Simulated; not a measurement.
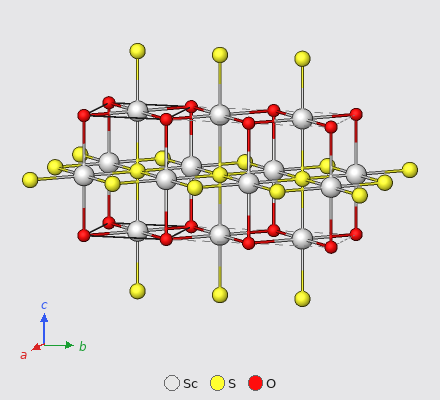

The structure; the drawing may span several cells.

Structure (in its standard cell), coordinates from a relaxation with DFT PBE, scalar-relativistic, plane waves, PAW; the starting structure was generated, so it need not be a known form of this composition:

```cif
data_structure
_symmetry_space_group_name_H-M 'P 1'
_symmetry_Int_Tables_number 1
_cell_length_a 3.4733
_cell_length_b 3.4733
_cell_length_c 4.9003
_cell_angle_alpha 90.000
_cell_angle_beta 90.000
_cell_angle_gamma 90.000
_cell_volume 59.12
loop_
_atom_site_label
_atom_site_type_symbol
_atom_site_fract_x
_atom_site_fract_y
_atom_site_fract_z
_atom_site_occupancy
Sc1 Sc 0.00000 0.00000 0.50000 1
Sc2 Sc 0.50000 0.50000 0.00000 1
S1 S 0.50000 0.50000 0.50000 1
O1 O 0.00000 0.00000 0.00000 1
```

Predict the [101] zone-axis pattern (200 kV, kinematic, B = 0.5 Å²).

The spots form a rectangular net whose two shortest vectors correspond to d = 3.47 Å and 2.83 Å, 90.0° apart. They are 0 1 0 and 1 0 -1. The pattern has symmetry 2mm. Reflections such as 1 -3 -1, 1 3 -1 are allowed by the space group alone, but for these atoms absent or too weak to see.

Strongest reflections with d > 1.02 Å, one of each family (|F|² from tabulated Gaussian fits of the electron scattering factors, times a small damping for the curvature of the Ewald sphere):

| hkl | d (Å) | I (strongest = 100) |
| --- | --- | --- |
| 0 2 0 | 1.737 | 100 |
| 2 0 -2 | 1.417 | 59 |
| 2 2 -2 | 1.098 | 27 |
| 1 0 -1 | 2.834 | 18 |
| 0 1 0 | 3.473 | 8 |
| 1 2 -1 | 1.481 | 4 |

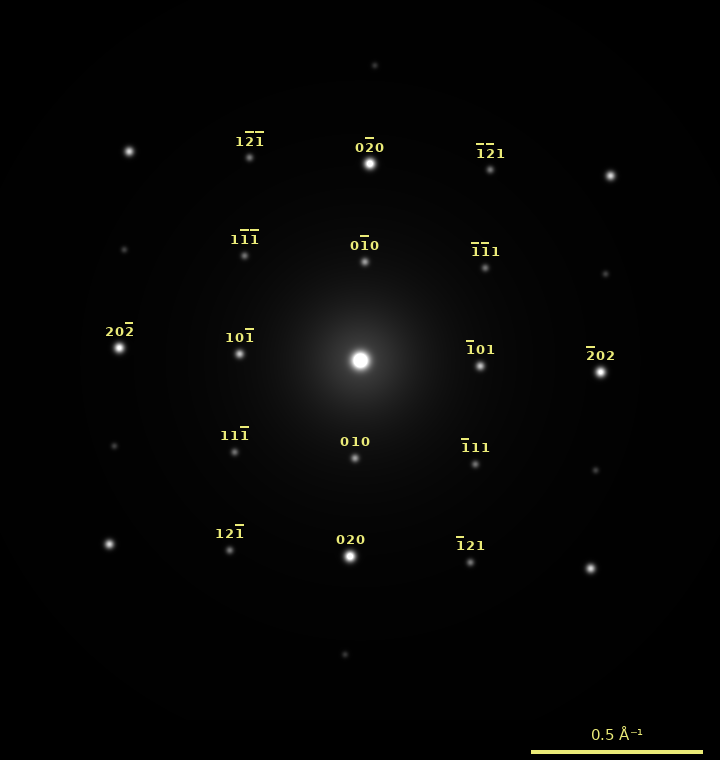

Calculated pattern, seen from the source side with [101] pointing towards the source.

Timing: a run of the PBE cell relaxation behind this (4 atoms in its input) took 87 s (wall time) on one thread (processor not recorded). The program was a development build.
